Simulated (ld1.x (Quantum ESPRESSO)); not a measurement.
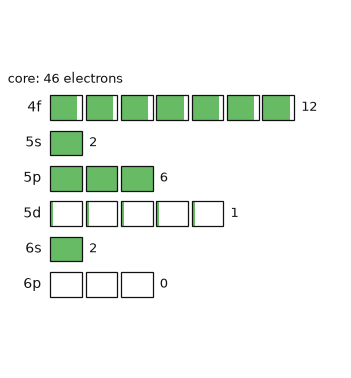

The valence shells of the reference configuration: a box for each of the 2l + 1 orbitals, shaded by the share of the shell that is filled, with the electron count at the right.

# Pseudopotential generation for Tm (part 1 of 2)

- system: thulium (Tm, Z = 69), core [Kr] 4d10, reference valence 4f12 5s2 5p6 5d1 6s2 6p0, valence charge 23.
- method: ultrasoft potential, BLYP, fully relativistic, made with ld1.x (Quantum ESPRESSO) 7.5

### The input
```
 &input
   title='Tm', zed=69., rel=2, dft='BLYP', iswitch=3,
   config='[Xe] 4f12 5d1 6s2 6p0', rel_dist='average',
   nld=7, rlderiv=2.75, eminld=-6.0, emaxld=5.0, deld=0.02
 /
 &inputp
   pseudotype=3, tm=.true., lloc=-1, rcloc=1.15,
   nlcc=.true., rcore=1.25,
   which_augfun='PSQ', rmatch_augfun=1.50,
   file_pseudopw='Tm.UPF', file_wfcaegen='ae.wfc', file_wfcncgen='nc.wfc', file_beta='beta', file_chi='chi', file_wfcusgen='us.wfc'
 /
8
5S  1  0   2.00   0.00  1.55  1.75  0.0
6S  2  0   2.00   0.00  1.55  1.75  0.0
5P  2  1   6.00   0.00  2.40  2.55  0.0
6P  3  1   0.00   0.00  2.40  2.55  0.0
5D  3  2   1.00   0.00  2.45  2.55  0.0
5D  3  2   0.00   5.25  2.45  2.55  0.0
4F  4  3  12.00   0.00  1.35  1.45  0.0
4F  4  3   0.00   0.20  1.35  1.45  0.0
 &test
   configts(1)='4f12 5s2 5p6 5d1 6s2 6p0'
 /
```

### Input of the test run
```
 &input
   title='Tm', zed=69., rel=2, dft='BLYP', iswitch=2,
   config='[Xe] 4f12 5d1 6s2 6p0', rel_dist='average'
 /
 &test
   file_pseudo='Tm.UPF', nconf=8,
   configts(1)='4f12 5s2 5p6 5d1 6s2 6p0',
   configts(2)='4f13 5s2 5p6 5d0 6s2 6p0',
   configts(3)='4f13 5s2 5p6 5d0 6s1 6p0',
   configts(4)='4f13 5s2 5p6 5d0 6s0 6p0',
   configts(5)='4f12 5s2 5p6 5d0 6s2 6p0',
   configts(6)='4f13 5s1 5p6 5d0 6s2 6p0',
   configts(7)='4f12 5s2 5p6 5d1 6s1 6p0',
   configts(8)='4f13 5s2 5p6 5d0 6s0 6p2'
 /
```

Hardware: 1 CPU thread, shared host.

Launched with:
```bash
ld1.x < Tm.in > Tm.out
```

### Log
```
     Program LD1 v.7.5
     --------------------------- All-electron run ----------------------------

     Tm
     dirac relativistic calculation

     atomic number is 69.00
     dft =BLYP   lsd =0 sic =0 latt =0  beta=0.20 tr2=1.0E-14
     Exchange-correlation= BLYP
                           (   1   3   1   3   0   0   0)
     mesh =1269 r(mesh) = 101.07810 a.u. xmin = -7.00 dx = 0.01250
     1 Ry =  13.60569312 eV, c = 137.03599908

     n l j   nl                  e(Ry)          e(Ha)          e(eV)
     Spin orbit split results
     1 0 0.5 1S 1( 2.00)     -4353.5001     -2176.7501    -59232.3868
     2 0 0.5 2S 1( 2.00)      -734.5024      -367.2512     -9993.4142
     2 1 0.5 2P 1( 2.00)      -700.0864      -350.0432     -9525.1603
     2 1 1.5 2P 1( 4.00)      -628.0181      -314.0090     -8544.6212
     3 0 0.5 3S 1( 2.00)      -165.5056       -82.7528     -2251.8188
     3 1 0.5 3P 1( 2.00)      -150.3719       -75.1859     -2045.9137
     3 1 1.5 3P 1( 4.00)      -135.1574       -67.5787     -1838.9105
     4 0 0.5 4S 1( 2.00)       -33.0248       -16.5124      -449.3255
     4 1 0.5 4P 1( 2.00)       -26.9396       -13.4698      -366.5325
     4 1 1.5 4P 1( 4.00)       -23.4926       -11.7463      -319.6333
     3 2 1.5 3D 1( 4.00)      -109.3502       -54.6751     -1487.7858
     3 2 2.5 3D 1( 6.00)      -106.0258       -53.0129     -1442.5541
     5 0 0.5 5S 1( 2.00)        -4.2125        -2.1062       -57.3135
     5 1 0.5 5P 1( 2.00)        -2.5345        -1.2673       -34.4841
     5 1 1.5 5P 1( 4.00)        -2.0883        -1.0441       -28.4126
     4 2 1.5 4D 1( 4.00)       -13.4823        -6.7411      -183.4354
     4 2 2.5 4D 1( 6.00)       -12.8535        -6.4268      -174.8808
     4 3 2.5 4F 1( 5.14)        -0.7345        -0.3672        -9.9930
     4 3 3.5 4F 1( 6.86)        -0.6413        -0.3207        -8.7254
     5 2 1.5 5D 1( 0.40)        -0.1492        -0.0746        -2.0297
     5 2 2.5 5D 1( 0.60)        -0.1268        -0.0634        -1.7252
     6 0 0.5 6S 1( 2.00)        -0.3205        -0.1602        -4.3604
     6 1 0.5 6P 1( 0.00)        -0.1041        -0.0520        -1.4163
     6 1 1.5 6P 1( 0.00)        -0.0828        -0.0414        -1.1271
     Averaged results
     1 0     1S 1( 2.00)     -4353.5001     -2176.7501    -59232.3868
     2 0     2S 1( 2.00)      -734.5024      -367.2512     -9993.4142
     2 1     2P 1( 6.00)      -652.0408      -326.0204     -8871.4676
     3 0     3S 1( 2.00)      -165.5056       -82.7528     -2251.8188
     3 1     3P 1( 6.00)      -140.2289       -70.1145     -1907.9116
     4 0     4S 1( 2.00)       -33.0248       -16.5124      -449.3255
     4 1     4P 1( 6.00)       -24.6416       -12.3208      -335.2664
     3 2     3D 1(10.00)      -107.3556       -53.6778     -1460.6468
     5 0     5S 1( 2.00)        -4.2125        -2.1062       -57.3135
     5 1     5P 1( 6.00)        -2.2370        -1.1185       -30.4364
     4 2     4D 1(10.00)       -13.1050        -6.5525      -178.3026
     4 3     4F 1(12.00)        -0.6812        -0.3406        -9.2687
     5 2     5D 1( 1.00)        -0.1358        -0.0679        -1.8470
     6 0     6S 1( 2.00)        -0.3205        -0.1602        -4.3604
     6 1     6P 1( 0.00)        -0.0899        -0.0450        -1.2235

     final scf error:  9.1E-15 reached in  33 iterations

     Etot =  -27165.760399 Ry,  -13582.880199 Ha, -369608.999440 eV

     Ekin =   30089.183877 Ry,   15044.591939 Ha,  409384.202155 eV
     Encl =  -67310.979436 Ry,  -33655.489718 Ha, -915812.530019 eV
     Eh   =   10630.830351 Ry,    5315.415175 Ha,  144639.815397 eV
     Exc  =    -574.795191 Ry,    -287.397595 Ha,   -7820.486973 eV

     normalization and overlap integrals

     s(1S/1S) =  1.000000  <r> =   0.0200  <r2> =    0.0005  r(max) =   0.0126
     s(2S/2S) =  1.000000  <r> =   0.0843  <r2> =    0.0085  r(max) =   0.0718
     s(2P/2P) =  1.000000  <r> =   0.0701  <r2> =    0.0061  r(max) =   0.0545
     s(2P/2P) =  1.000000  <r> =   0.0775  <r2> =    0.0073  r(max) =   0.0603
     s(3S/3S) =  1.000000  <r> =   0.2205  <r2> =    0.0557  r(max) =   0.2026
     s(3P/3P) =  1.000000  <r> =   0.2103  <r2> =    0.0515  r(max) =   0.1903
     s(3P/3P) =  1.000000  <r> =   0.2242  <r2> =    0.0583  r(max) =   0.2051
     s(4S/4S) =  1.000000  <r> =   0.4973  <r2> =    0.2795  r(max) =   0.4623
     s(4P/4P) =  1.000000  <r> =   0.5056  <r2> =    0.2912  r(max) =   0.4681
     s(4P/4P) =  1.000000  <r> =   0.5374  <r2> =    0.3288  r(max) =   0.4921
     s(3D/3D) =  1.000000  <r> =   0.1973  <r2> =    0.0458  r(max) =   0.1618
     s(3D/3D) =  1.000000  <r> =   0.2016  <r2> =    0.0477  r(max) =   0.1638
     s(5S/5S) =  1.000000  <r> =   1.2143  <r2> =    1.6615  r(max) =   1.0815
     s(5P/5P) =  1.000000  <r> =   1.3644  <r2> =    2.1202  r(max) =   1.1804
     s(5P/5P) =  1.000000  <r> =   1.4748  <r2> =    2.4811  r(max) =   1.2566
     s(4D/4D) =  1.000000  <r> =   0.5635  <r2> =    0.3689  r(max) =   0.4983
     s(4D/4D) =  1.000000  <r> =   0.5747  <r2> =    0.3836  r(max) =   0.5045
     s(4F/4F) =  1.000000  <r> =   0.7509  <r2> =    0.7480  r(max) =   0.4921
     s(4F/4F) =  1.000000  <r> =   0.7663  <r2> =    0.7841  r(max) =   0.4921
     s(5D/5D) =  1.000000  <r> =   2.8042  <r2> =   10.0090  r(max) =   1.8513
     s(5D/5D) =  1.000000  <r> =   2.9616  <r2> =   11.2365  r(max) =   1.9221
     s(6S/6S) =  1.000000  <r> =   3.7326  <r2> =   15.9312  r(max) =   3.1296
     s(6P/6P) =  1.000000  <r> =   5.2589  <r2> =   32.3746  r(max) =   4.1720
     s(6P/6P) =  1.000000  <r> =   5.7737  <r2> =   39.0849  r(max) =   4.5535

     ------------------------ End of All-electron run ------------------------

     --------------------- Generating US pseudopotential ---------------------

      Generating local potential from pseudized AE potential:
      Matching radius rcloc =   1.1500

      Local pseudo, rcloc= 1.151 Estimated cut-off energy=    18.76 Ry

      Computing core charge for nlcc:

       r > 1.26 : true rho core
       r < 1.26 : rho core = a sin(br)/r    a=   1.63  b=   2.26

      Integrated core pseudo-charge :   1.05

     Fully relativistic calculation: |psi|^2

     Wfc 5S LC norm =  0.99967619 SC norm =  0.00032378 missing  0.00000003

     Wfc 6S LC norm =  0.99996658 SC norm =  0.00003126 missing  0.00000216

     Wfc 5P LC norm =  0.99974449 SC norm =  0.00025544 missing  0.00000006

     Wfc 5P LC norm =  0.99978009 SC norm =  0.00021957 missing  0.00000035

     Wfc 6P LC norm =  0.99998401 SC norm =  0.00001544 missing  0.00000055

     Wfc 6P LC norm =  0.99998670 SC norm =  0.00001097 missing  0.00000233

     Wfc 5D LC norm =  0.99993312 SC norm =  0.00006676 missing  0.00000012

     Wfc 5D LC norm =  0.99993951 SC norm =  0.00005575 missing  0.00000474

     Wfc 4F LC norm =  0.99929504 SC norm =  0.00070496 missing  0.00000000

     Wfc 4F LC norm =  0.99931248 SC norm =  0.00068742 missing  0.00000010
      Wfc-us  5S rcutus= 1.761  Estimated cut-off energy=    17.27 Ry
      Wfc-us  6S rcutus= 1.761  Estimated cut-off energy=    33.50 Ry
      Wfc-us  5P rcutus= 2.562  Estimated cut-off energy=    13.38 Ry
      Wfc-us  5P rcutus= 2.562  Estimated cut-off energy=    13.17 Ry
      Wfc-us  6P rcutus= 2.562  Estimated cut-off energy=    25.12 Ry
      Wfc-us  6P rcutus= 2.562  Estimated cut-off energy=    24.69 Ry
      Wfc-us  5D rcutus= 2.562  Estimated cut-off energy=    17.30 Ry
      Wfc-us  5D rcutus= 2.562  Estimated cut-off energy=    17.23 Ry
      Wfc-us  5D rcutus= 2.562  Estimated cut-off energy=    19.09 Ry
      Wfc-us  5D rcutus= 2.562  Estimated cut-off energy=    18.86 Ry
      Wfc-us  4F rcutus= 1.442  Estimated cut-off energy=    77.30 Ry
      Wfc-us  4F rcutus= 1.442  Estimated cut-off energy=    77.19 Ry
      Wfc-us  4F rcutus= 1.442  Estimated cut-off energy=   120.81 Ry
      Wfc-us  4F rcutus= 1.442  Estimated cut-off energy=   116.15 Ry

     Q pseudized with Bessel functions
     Expected ecutrho=     242.3846 due to l1=  3   l2=  3

     ------------------- End of pseudopotential generation -------------------
```

(Continued in part 2.) Outcome of the run: generated, but the overlap operator is not positive, so unusable; the Bessel test doesn't meet the 5d3/2 level.

Timing: the calculation behind this took 3.8 s of wall time on one thread (processor not recorded).
